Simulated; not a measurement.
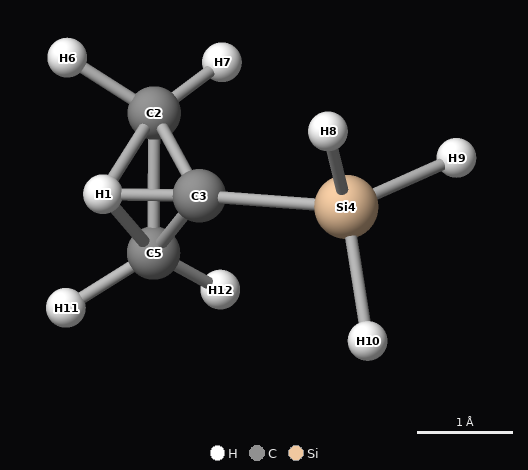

This is the input geometry for a constrained relaxation of C$_{3}$H$_{8}$Si. The picture is a ball-and-stick view, seen from a free direction.

The reaction that was planned forms H1–C5 and breaks H1–C2 (atoms numbered from 1 in input order).

The calculation used RKS PBE0-D4/def2-SVP.

Input file:
```yaml
crystal:
  periodic: [false, false, false]
  atoms:
    - {symbol: H, position_ang: [-0.591700, 1.141200, 0.056500]}
    - {symbol: C, position_ang: [0.827100, 1.082900, 0.044100]}
    - {symbol: C, position_ang: [-0.331200, 0.162600, 0.172600]}
    - {symbol: Si, position_ang: [-0.581400, -1.538500, 0.846400]}
    - {symbol: C, position_ang: [0.027900, 0.728600, -1.153300]}
    - {symbol: H, position_ang: [0.817000, 2.081500, 0.478000]}
    - {symbol: H, position_ang: [1.854900, 0.698200, 0.045400]}
    - {symbol: H, position_ang: [-1.015100, -1.408000, 2.241300]}
    - {symbol: H, position_ang: [0.656900, -2.325600, 0.793600]}
    - {symbol: H, position_ang: [-1.610000, -2.200200, 0.038900]}
    - {symbol: H, position_ang: [-0.613800, 1.448300, -1.660000]}
    - {symbol: H, position_ang: [0.559400, 0.128900, -1.903200]}
basis:
  gaussian: {orbitals: def2-SVP}
hamiltonian: {xc: pbe0, dispersion: d4}
relax: {f_tol: 0.08, max_steps: 120, escape_saddle: false, constraints: [{distance: [0, 4]}, {distance: [0, 1]}]}
```

What does the optimiser find from here?

The largest move after the best rigid fit is that of H10, 0.27 Å. By element the largest moves are H 0.27 Å, C 0.18 Å, Si 0.04 Å. Near-neighbour distances that change, for instance: Si4–H9 1.468 → 1.497 Å, Si4–H10 1.466 → 1.494 Å, H1–C3 1.019 → 1.043 Å, C3–C5 1.486 → 1.473 Å. Among the angles between lasting bonds that change: H1–C3–Si4 153.0° → 139.2°, C2–C3–Si4 135.1° → 143.8°, Si4–C3–C5 135.2° → 143.2°. The optimiser took 5 steps. The run took about 27 core-seconds on a shared host.

Final geometry:

```xyz
12

H    -0.5901    1.0282    0.0131
C     0.8259    1.1296    0.0500
C    -0.1926    0.0679    0.0965
Si   -0.6135   -1.5486    0.8577
C     0.1058    0.7242   -1.1874
H     0.6428    2.1009    0.5330
H     1.9075    0.9010    0.0482
H    -0.8924   -1.3898    2.3167
H     0.5236   -2.5088    0.6970
H    -1.8192   -2.1291    0.1934
H    -0.6386    1.3795   -1.6633
H     0.7409    0.2450   -1.9547
```

After the run, drawn alike:

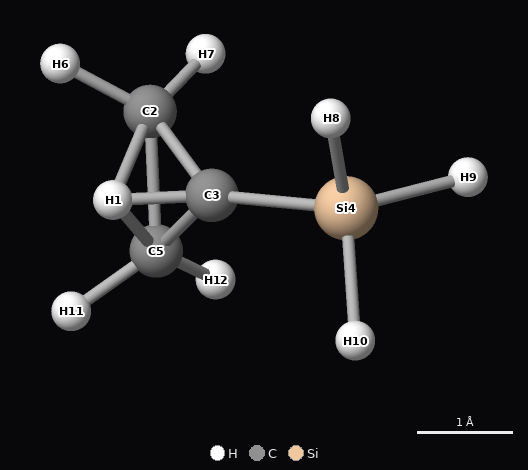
